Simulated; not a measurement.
Consider C5H8Si (SMILES C[SiH]1C=CC=C1).

```xyz
14

C     1.2154   -0.5630   -0.3175
C    -0.5407   -2.0302   -2.5319
C    -0.5359   -1.5749   -3.8055
C    -0.3721   -0.1093   -3.9960
C    -0.2419    0.6427   -2.8794
Si   -0.3258   -0.5323   -1.4073
H     1.1410   -1.3592    0.4409
H     2.1189   -0.7431   -0.9205
H     1.3381    0.3960    0.2118
H    -1.5265   -0.2865   -0.5486
H    -0.6582   -3.0904   -2.2952
H    -0.6452   -2.2232   -4.6831
H    -0.3625    0.3041   -5.0116
H    -0.1196    1.7277   -2.9215
```

Geometry: B3LYP/def2-SVP.

Method: isolated molecule in a Gaussian basis; Kohn-Sham density functional theory, functional PBE0.

**Predict the electron density and electron localisation function between the atoms.**

C–C (1.35 Å): ρ at the midpoint is about 2.2 e/Å³; the ELF peaks at about 0.90 between the atoms, as expected for a covalent bond.
C–Si (1.89 Å): ρ at the midpoint is about 0.93 e/Å³; the ELF peaks at about 0.95 between the atoms, as expected for localised, covalent bonding.
C–H (1.09 Å): ρ at the midpoint is about 1.9 e/Å³; the ELF climbs to about 1 towards the hydrogen, as it does in any bond to H: an ordinary covalent bond to hydrogen.
C–C (1.49 Å): ρ at the midpoint is about 1.8 e/Å³; the ELF peaks at about 0.95 between the atoms (localised, covalent bonding).

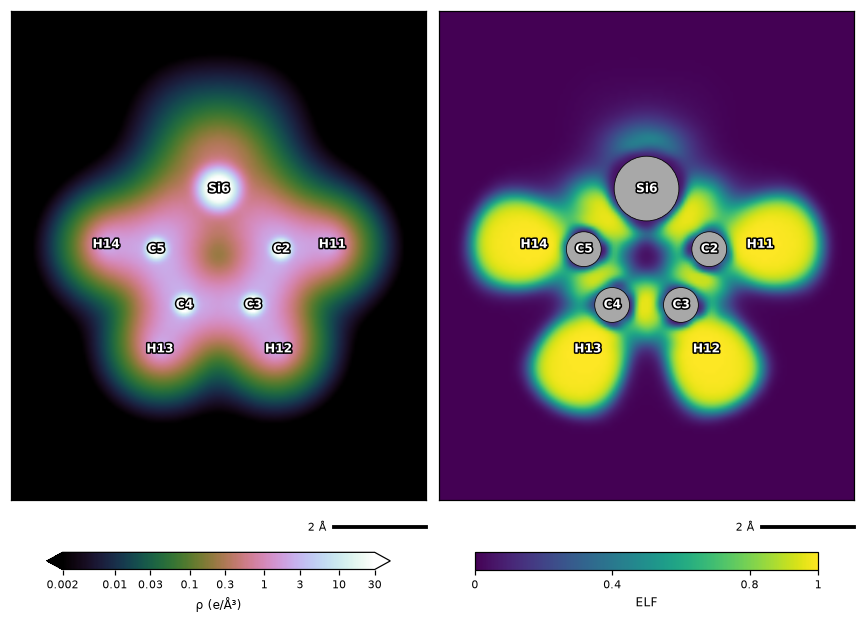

Computed electron density and electron localisation function on the plane of atoms C4, C5 and Si6, in this order. Grey discs cover the atomic cores in the ELF map. 

Run time: the run behind this (14 atoms in its input) needed 5.4 s (wall time) on 2 threads of Intel Xeon 6975P-C (Granite Rapids). The command was `dft run input.yaml --threads 2 --pin off --max-ram 5220MiB --events-out events.jsonl --progress --plain --runs-dir runs`. The host was shared, and the program was a development build.
